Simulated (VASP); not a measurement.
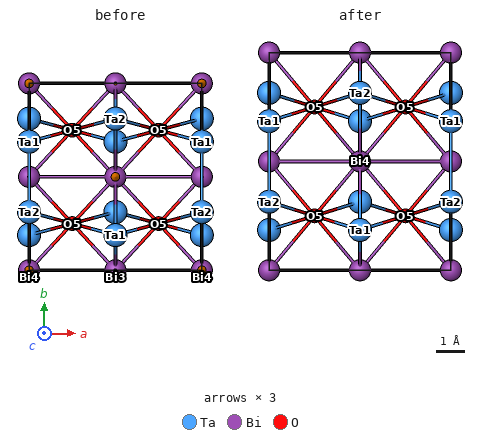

The structure of a crystal of Ta₂Bi₂O (a generated structure, set up in F222) before (left) and after (right) a relaxation, at one scale. The orange arrows give the displacements (the part carried along by the change of the cell is left out), 3 times their true length.

Style: ball-and-stick. Shown: the conventional cell (4 times the calculation's cell), along the c axis. Lengths and directions refer to the drawn axes.

The run lets cell and atoms move.

Theory: Kohn-Sham DFT of a periodic cell, PBE, VASP PAW PBE potentials, recommended (VASP).

Input
```
SYSTEM = Ta2Bi2O
ALGO = Fast
EDIFF = 1E-4
EDIFFG = -0.08
ENCUT = 520
GGA = PE
IBRION = 2
ISIF = 3
ISMEAR = 0
LASPH = .TRUE.
LCHARG = .FALSE.
LREAL = .FALSE.
LWAVE = .FALSE.
NELM = 60
NSW = 24
PREC = Normal
SIGMA = 0.15
```

Run as
```bash
cat potpaw_PBE.64/Ta_pv/POTCAR potpaw_PBE.64/Bi_d/POTCAR potpaw_PBE.64/O/POTCAR > POTCAR
mpirun -np 1 vasp_std > vasp.out
```

Summarise the run.

The relaxation stopped without meeting its thresholds, so the last structure isn't shown to be converged. The largest moves relative to the cell, 0.38 Å, are those of Bi3 and Bi4. Bi3 goes along −c. By element the largest moves are Bi 0.38 Å, Ta 0.02 Å. O stays in place. The volume changes by +13.3 %, with a 6.207 → 6.534 Å (+5.3 %), b 6.713 → 7.820 Å (+16.5 %), c 9.633 → 8.903 Å (−7.6 %). Among the contacts that change: Bi3–Bi4 3.362 → 3.953 Å, Ta1–Ta2 2.527 → 2.894 Å, Bi3–O5 2.288 → 2.564 Å, Ta1–Bi3 2.635 → 2.902 Å. The space group stays F222 (No. 22). The energy falls by 437 meV per atom in 23 geometry steps. Largest force component: 4.3 eV/Å at the start, 0.97 eV/Å at the end. The pressure goes from 23.03 to −5.48 GPa. At step 1 the optimiser overshot: the energy rose above the start, and later steps came back. The volume changes by over a tenth within one run on a fixed set of plane waves, so the end point should be relaxed again from the new cell. It ran on 1 thread of Intel(R) Xeon(R) Platinum 8488C (Sapphire Rapids) (shared host).

The PBE cell relaxation behind this (5 atoms in its input) lasted 6.5 min of wall time on one MPI rank of Intel Xeon Platinum 8488C (Sapphire Rapids). The machine was shared with other jobs, which can slow a run.
